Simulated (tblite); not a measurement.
**Geometry relaxation, with input and output: C3H8OSi (part 1 of 2)**

- system: C3H8OSi
- method: GFN2-xTB geometry optimisation, gas phase (tblite 0.8.0)

It belongs to a series of runs on one base structure; here: H on C replaced by CH3.

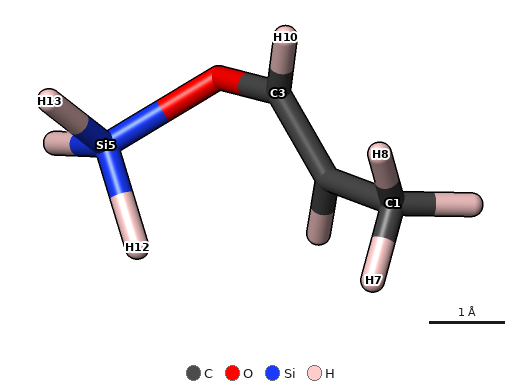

Figure 1. The starting structure (stick view, seen at a tilt; atoms are numbered from 1 in the order of the input). Bond lengths as drawn: C–C 1.33 to 1.49 Å, C–H 1.08 to 1.13 Å, C–O 1.40 Å, H–Si 1.46 to 1.47 Å and O–Si 1.76 Å.

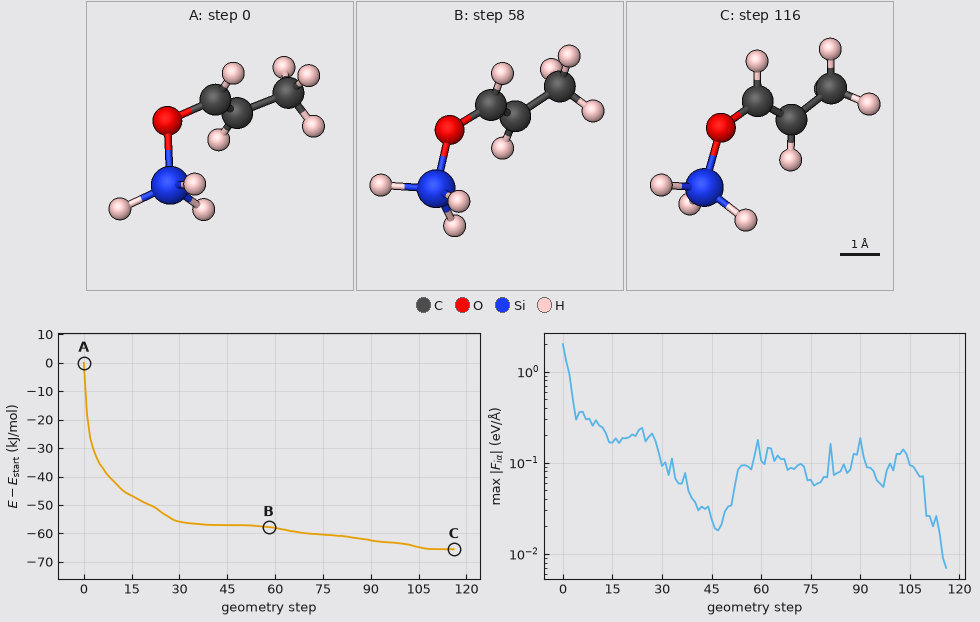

Figure 2. Frames of the relaxation (ball-and-stick view, seen at a tilt) above the curves, on which the letters mark them (steps are counted from 0).

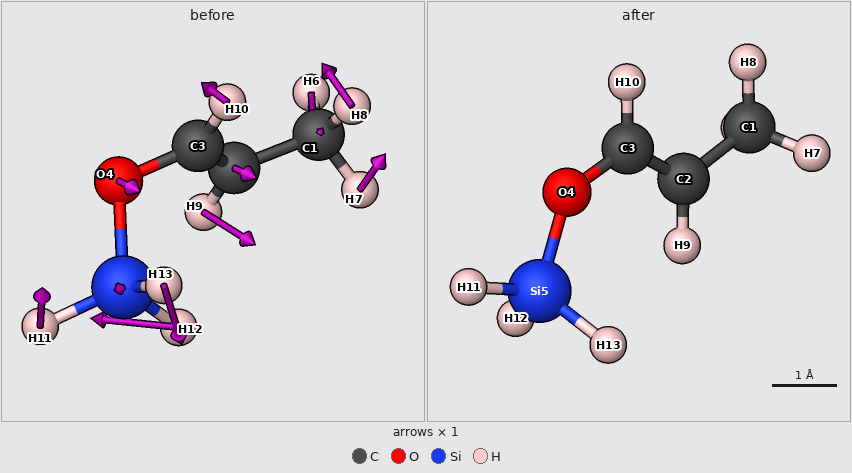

Figure 3. Before (left) and after (right) the relaxation, at one scale (ball-and-stick view, seen at a tilt). The pink arrows give the displacements, at true length. The atom that moves furthest after the best rigid fit is H12 (1.50 Å). Largest moves by element: H 1.50 Å, O 0.56 Å, C 0.51 Å, Si 0.21 Å. Among the contacts that change: O4–Si5 1.764 → 1.626 Å, C3–O4 1.400 → 1.347 Å, C1–H7 1.132 → 1.089 Å, C1–H8 1.112 → 1.087 Å. Among the angles that change: C3–O4–Si5 113.2° → 133.2°, O4–Si5–H11 111.6° → 99.0°, C2–C3–O4 116.0° → 126.2°. After 116 geometry steps the energy has fallen by 65.6 kJ/mol. The largest force component goes from 2 to 0.007 eV/Å. (Atoms are counted from 1 in the order of the input.)

The input and output of the run follow.

## Input
```
{"job": {"kind": "relax", "xc": "GFN2-xTB", "basis": "xTB"}, "charge": 0, "multiplicity": 1}
C     -2.181100     0.173000     0.204100
C     -0.807300     0.260800    -0.367000
C     -0.044000    -0.822800    -0.474100
O      1.228200    -0.624400    -1.024300
Si     2.366100     0.113400     0.104000
H     -2.906400     0.381200    -0.594900
H     -2.283500     0.964000     1.008000
H     -2.350500    -0.782300     0.746800
H     -0.429500     1.228500    -0.661700
H     -0.393800    -1.801800    -0.179100
H      3.584200     0.542700    -0.566200
H      1.632700     1.267400     0.650400
H      2.580500    -0.899100     1.136200
```

The first line tells a small driver script what to run in tblite; the rest is the geometry in Å.

Run as:
```bash
OMP_NUM_THREADS=1 python <driver script> task.json out
```

## Log
```
step      E/eV     max force
  0    -443.63725    2.178
  1    -443.82560    1.498
  2    -443.91090    1.085
  3    -443.95262    0.604
  4    -443.98235    0.400
  5    -444.00649    0.380
  6    -444.02135    0.381
  7    -444.03986    0.352
  8    -444.05279    0.309
  9    -444.06470    0.311
 10    -444.07637    0.308
 11    -444.08892    0.292
 12    -444.10032    0.301
 13    -444.10924    0.228
 14    -444.11585    0.202
 15    -444.12169    0.212
 16    -444.12780    0.221
 17    -444.13422    0.185
 18    -444.14057    0.244
 19    -444.14666    0.253
 20    -444.15210    0.203
 21    -444.15691    0.215
 22    -444.16237    0.200
 23    -444.16996    0.242
 24    -444.17912    0.243
 25    -444.18746    0.240
 26    -444.19443    0.225
 27    -444.20183    0.216
 28    -444.20876    0.208
 29    -444.21359    0.184
 30    -444.21648    0.115
 31    -444.21860    0.122
 32    -444.22039    0.092
 33    -444.22180    0.114
 34    -444.22292    0.089
 35    -444.22393    0.082
 36    -444.22500    0.083
 37    -444.22608    0.103
 38    -444.22716    0.067
 39    -444.22785    0.053
 40    -444.22819    0.043
 41    -444.22838    0.037
 42    -444.22857    0.039
 43    -444.22876    0.032
 44    -444.22889    0.034
 45    -444.22897    0.026
 46    -444.22903    0.021
 47    -444.22910    0.023
 48    -444.22916    0.022
 49    -444.22922    0.033
 50    -444.22931    0.041
 51    -444.22949    0.048
 52    -444.22988    0.070
 53    -444.23064    0.105
 54    -444.23177    0.117
 55    -444.23295    0.102
 56    -444.23409    0.096
 57    -444.23505    0.089
 58    -444.23638    0.142
 59    -444.23696    0.184
 60    -444.23945    0.128
 61    -444.24106    0.107
 62    -444.24396    0.156
 63    -444.24545    0.160
 64    -444.24832    0.121
 65    -444.25086    0.122
 66    -444.25214    0.124
 67    -444.25408    0.135
 68    -444.25627    0.090
 69    -444.25781    0.098
 70    -444.25920    0.104
 71    -444.26025    0.108
 72    -444.26109    0.126
 73    -444.26163    0.101
 74    -444.26271    0.082
 75    -444.26370    0.073
 76    -444.26441    0.056
 77    -444.26508    0.064
 78    -444.26599    0.069
 79    -444.26714    0.070
 80    -444.26829    0.077
 81    -444.26829    0.169
 82    -444.27015    0.090
 83    -444.27126    0.091
 84    -444.27407    0.098
 85    -444.27534    0.111
 86    -444.27700    0.079
 87    -444.27876    0.087
 88    -444.28045    0.134
 89    -444.28148    0.126
 90    -444.28459    0.209
 91    -444.28653    0.126
 92    -444.28805    0.109
 93    -444.28927    0.105
 94    -444.29052    0.091
 95    -444.29134    0.069
 96    -444.29212    0.063
 97    -444.29269    0.076
 98    -444.29373    0.091
 99    -444.29520    0.105
100    -444.29650    0.095
101    -444.29836    0.155
102    -444.30002    0.138
103    -444.30329    0.148
104    -444.30668    0.130
105    -444.30917    0.108
106    -444.31172    0.103
107    -444.31413    0.100
108    -444.31539    0.082
109    -444.31601    0.071
110    -444.31624    0.036
111    -444.31640    0.029
112    -444.31661    0.023
113    -444.31671    0.029
114    -444.31680    0.017
115    -444.31684    0.010
116    -444.31685    0.008
```

## Trajectory as extended XYZ (Å, eV, eV/Å), 17 of the 117 frames kept, from step=0 to step=116
```
13
Properties=species:S:1:pos:R:3:forces:R:3 step=0 energy=-443.63725
C    -2.1811    0.1730    0.2041   -0.1940   0.7950   1.1680
C    -0.8073    0.2608   -0.3670   -0.3250  -0.9310   0.4050
C    -0.0440   -0.8228   -0.4741    0.7350   1.5990  -0.7880
O     1.2282   -0.6244   -1.0243    0.8620   0.0770   1.9990
Si    2.3661    0.1134    0.1040   -1.4650  -0.7310  -1.1140
H    -2.9064    0.3812   -0.5949   -0.0090  -0.2790   0.5230
H    -2.2835    0.9640    1.0080   -0.0650  -0.5900  -0.9350
H    -2.3505   -0.7823    0.7468   -0.0330   0.4940  -0.8370
H    -0.4295    1.2285   -0.6617   -0.1100  -0.1130  -0.0530
H    -0.3938   -1.8018   -0.1791    0.4790  -0.0700  -0.1900
H     3.5842    0.5427   -0.5662   -0.1820  -0.1950  -0.2260
H     1.6327    1.2674    0.6504    0.2210  -0.0950   0.0310
H     2.5805   -0.8991    1.1362    0.0850   0.0400   0.0170
13
Properties=species:S:1:pos:R:3:forces:R:3 step=7 energy=-444.03986
C    -2.1943    0.1984    0.2274   -0.1270  -0.0910  -0.1200
C    -0.8238    0.2637   -0.3489    0.0690  -0.1300  -0.0970
C    -0.0105   -0.7678   -0.4982   -0.0770   0.0150   0.0760
O     1.2878   -0.6579   -0.9024    0.0250   0.2710  -0.0790
Si    2.3318    0.0893    0.1091    0.0520  -0.0240  -0.0200
H    -2.9524    0.3592   -0.5376   -0.0210   0.0870  -0.0660
H    -2.3088    0.9825    0.9770   -0.0190  -0.1330  -0.0020
H    -2.3787   -0.7775    0.6704    0.0180   0.0520   0.0810
H    -0.4675    1.2345   -0.6550   -0.0060   0.1210   0.0380
H    -0.2772   -1.7807   -0.2393   -0.1590  -0.1350   0.0310
H     3.5054    0.4760   -0.6370    0.0580  -0.0940  -0.2920
H     1.6758    1.2625    0.6668    0.0250   0.1560   0.1510
H     2.6080   -0.8817    1.1500    0.1610  -0.0950   0.2980
13
Properties=species:S:1:pos:R:3:forces:R:3 step=14 energy=-444.11585
C    -2.2269    0.1821    0.1899   -0.1430  -0.0140   0.1050
C    -0.8530    0.2569   -0.3685   -0.0080   0.0490   0.0410
C    -0.0105   -0.7513   -0.4903   -0.0220   0.0210   0.0540
O     1.2884   -0.5751   -0.8502    0.0410  -0.0810  -0.0170
Si    2.3844    0.0910    0.1571   -0.0470   0.0040  -0.1000
H    -2.9930    0.3778   -0.5568    0.0020  -0.0440  -0.1090
H    -2.3321    0.9419    0.9614   -0.0200   0.0710   0.0480
H    -2.4041   -0.7830    0.6494   -0.0860  -0.1670  -0.0740
H    -0.5003    1.2420   -0.6228    0.0640   0.1550  -0.0450
H    -0.2669   -1.7780   -0.2722   -0.0790  -0.0980   0.0370
H     3.4444    0.3628   -0.7961    0.0690  -0.0330   0.0490
H     1.7687    1.2848    0.7409    0.1620   0.0600   0.0830
H     2.6966   -0.8512    1.2405    0.0650   0.0760  -0.0730
13
Properties=species:S:1:pos:R:3:forces:R:3 step=22 energy=-444.16237
C    -2.2681    0.1666    0.1701   -0.1810  -0.0130   0.0470
C    -0.8763    0.2758   -0.3349   -0.0430  -0.0190  -0.0140
C    -0.0386   -0.7372   -0.4483    0.0720   0.0330  -0.0010
O     1.2636   -0.5730   -0.7958    0.1410   0.0520   0.1130
Si    2.4159    0.1069    0.1362    0.1310  -0.0200   0.0170
H    -3.0016    0.3676   -0.6043   -0.0520   0.1040  -0.1550
H    -2.4122    0.8974    0.9624   -0.0690   0.0390   0.0500
H    -2.4693   -0.8208    0.5687    0.0360  -0.1420   0.0300
H    -0.5270    1.2654   -0.5876    0.0400   0.0710   0.0650
H    -0.3179   -1.7664   -0.2627   -0.0180  -0.0310   0.0680
H     3.4625    0.2742   -0.8610   -0.0630   0.0330   0.0340
H     1.9614    1.3344    0.8085    0.0160  -0.0370  -0.1960
H     2.8033   -0.7904    1.2310   -0.0100  -0.0710  -0.0570
13
Properties=species:S:1:pos:R:3:forces:R:3 step=29 energy=-444.21359
C    -2.3614    0.1368    0.1202    0.1220   0.0640   0.0140
C    -0.9266    0.3031   -0.2715   -0.0050   0.0530   0.1100
C    -0.0601   -0.6927   -0.3491    0.0720  -0.0440   0.0260
O     1.2550   -0.5494   -0.6434   -0.0280   0.0670  -0.0310
Si    2.5256    0.1006    0.1320   -0.0370  -0.0260   0.0580
H    -3.0233    0.4069   -0.7043    0.0340  -0.1040   0.0340
H    -2.5949    0.8056    0.9525    0.0390  -0.0770  -0.0670
H    -2.5494   -0.8898    0.4347   -0.0660   0.1130  -0.1290
H    -0.5751    1.3099   -0.4584   -0.0590  -0.0180   0.0510
H    -0.3543   -1.7278   -0.2058    0.0030   0.0090   0.0530
H     3.4858    0.2005   -0.9561   -0.0300  -0.0320  -0.0170
H     2.2186    1.4073    0.7284   -0.0180  -0.0760  -0.0400
H     2.9557   -0.8105    1.2032   -0.0280   0.0710  -0.0600
13
Properties=species:S:1:pos:R:3:forces:R:3 step=36 energy=-444.22500
C    -2.3805    0.1285    0.0991    0.0320   0.0060   0.0180
C    -0.9344    0.3150   -0.2257   -0.0330   0.0170   0.0040
C    -0.0598   -0.6742   -0.3027    0.0050   0.0070  -0.0070
O     1.2489   -0.5170   -0.6048   -0.0440  -0.0590  -0.0380
Si    2.5577    0.0964    0.1254   -0.0440  -0.0170   0.0510
H    -3.0123    0.4070   -0.7449    0.0530   0.0420   0.0100
H    -2.6461    0.7669    0.9423   -0.0450  -0.0400  -0.0360
H    -2.5920   -0.9063    0.3573    0.0230   0.0090   0.0000
H    -0.6014    1.3313   -0.3911    0.0030  -0.0390   0.0270
H    -0.3545   -1.7114   -0.1671    0.0430   0.0340   0.0260
H     3.4680    0.1499   -1.0036    0.0450  -0.0210  -0.0500
H     2.2961    1.4152    0.7012   -0.0170   0.0320   0.0230
H     3.0058   -0.8007    1.1970   -0.0220   0.0290  -0.0300
```

Cost: the GFN2-xTB geometry optimisation behind this (13 atoms in its input) took 0.54 s of wall time on one thread of Arm Neoverse V1, with a peak memory of 0.18 GiB. The host was shared with other jobs.
